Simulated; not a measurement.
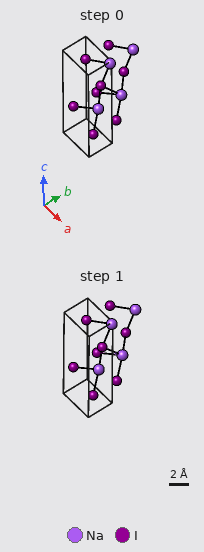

The structure of crystalline NaI₂ (a generated structure, set up in P1) (coarse preliminary run) before (top) and after (bottom) a relaxation, at one scale.

The picture is a ball-and-stick view of the cell of the calculation, reduced to other axes, repeated 1 × 2 × 1 with one cell outlined, seen slightly off an axis. Lengths and directions refer to the drawn axes.

The calculation used DFT PBE, scalar-relativistic, plane waves, PAW.

The input:
```yaml
crystal:
  lattice:
    - [-3.8753639428, 0.0643705502, -4.0249189748]
    - [-3.7702749356, -3.8413961549, -0.040718457]
    - [-7.7002522836, 4.0418170243, 3.9100728226]
  atoms:
    - { symbol: Na, position: [-0.0333014458, 0.0101829348, 0.0294933912] }
    - { symbol: Na, position: [0.454381016, 0.5093171643, 0.4996528933] }
    - { symbol: I, position: [0.6491856307, 0.6524495098, 0.1258243496] }
    - { symbol: I, position: [0.1365615828, 0.1424607374, 0.6200333822] }
    - { symbol: I, position: [0.8624253567, 0.8380428036, 0.3645650239] }
    - { symbol: I, position: [0.4307478595, 0.3475468501, 0.8604309599] }
basis:
  ecutwfc: 420
kpoints:
  mp_grid: { grid: [6, 6, 6] }
hamiltonian:
  xc: pbe
scf:
  occupations: { method: gaussian, width: 0.2 }
  lower_state_search: "off"
output:
  forces: true
  stress: true
  eigenvalues: true
relax:
  adjacent_minimum: "off"
  f_tol: 0.025
  max_steps: 60
  cell: { stress_tol: 0.25 }
```

Run as
```bash
dft run input.yaml --threads 1 --pin off --max-ram 2048MiB --backend cpu --events-out ev --progress --plain --runs-dir out
```

### Summarise the run.

The run was cut off at its time limit before the relaxation converged, so the last structure is only a point on the way. The largest move relative to the cell is that of I6, 0.093 Å along [2 −3 −1]. By element the largest moves are I 0.093 Å, Na 0.066 Å. The drawn cell changes as follows: a 5.383 → 5.340 Å (−0.8 %), b 5.580 → 5.696 Å (+2.1 %), c 9.535 → 9.430 Å (−1.1 %), α 91.1° → 90.8°, β 105.1° → 103.4°, γ 118.7° → 119.7°; the volume changes by +0.3 %. Some distances before and after: Na1–I5 3.063 → 3.160 Å, Na1–I3 3.033 → 3.126 Å, Na1–I6 3.721 → 3.636 Å, Na2–I4 3.079 → 3.152 Å. Bond angles that change, for instance: Na1–I6–Na1 105.7° → 110.5°, Na1–I3–Na1 108.2° → 112.9°, Na2–I4–Na2 104.8° → 109.4°. The space group stays P1 (No. 1). After 1 geometry step the energy has fallen by 0.216 eV per cell of the calculation. The largest force component goes from 0.39 to 0.28 eV/Å. The pressure goes from 0.44 to −0.03 GPa.

Time and hardware: the PBE cell relaxation behind this (6 atoms in its input) was stopped at its time limit after 7 min of wall time on one thread of Arm Neoverse V1, with a peak memory of 1.1 GiB. The host was shared, so the time is rough. The program was a development build.
